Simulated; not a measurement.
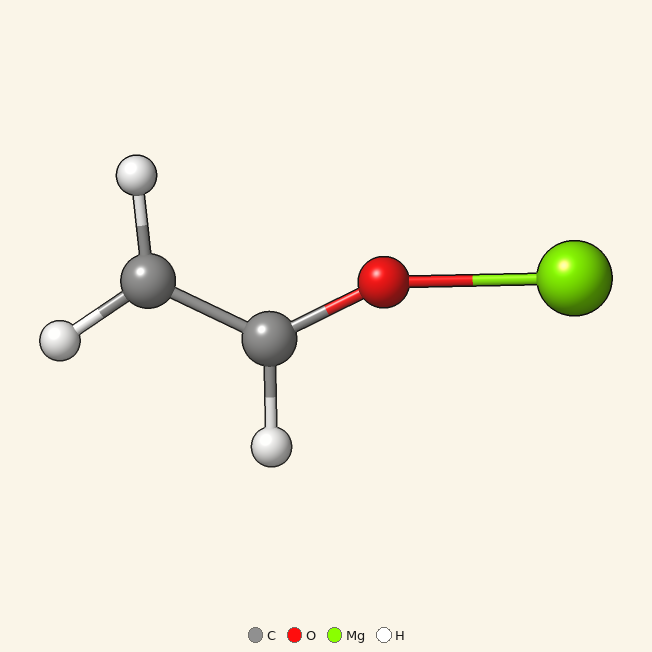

Rendered structure (ball-and-stick style). Every bond is drawn as one stick, whatever its order.

State: charge −1, singlet. The computed structure is the end point of a PBE0-D4/def2-TZVPD optimisation. No frequency run is at hand to confirm it as a minimum.

**What is the molecular formula?**

C₂H₃MgO⁻, 7 atoms: 2 carbon, 3 hydrogen, 1 magnesium and 1 oxygen.

**How many atoms are distinct by symmetry?**

7: 1 C, 1 C, 1 O, 1 Mg, 1 H, 1 H, 1 H.

**How many bonds of each kind are drawn?**

3 C–H, 1 C–C, 1 C–O, 1 Mg–O. Sticks follow a distance rule.

Timing: the PBE0-D4/def2-TZVPD run behind this (7 atoms in its input) needed 21 s (wall time) on 2 threads of Intel Xeon at 2.7 GHz. The host was shared with other jobs. The program was a development build.
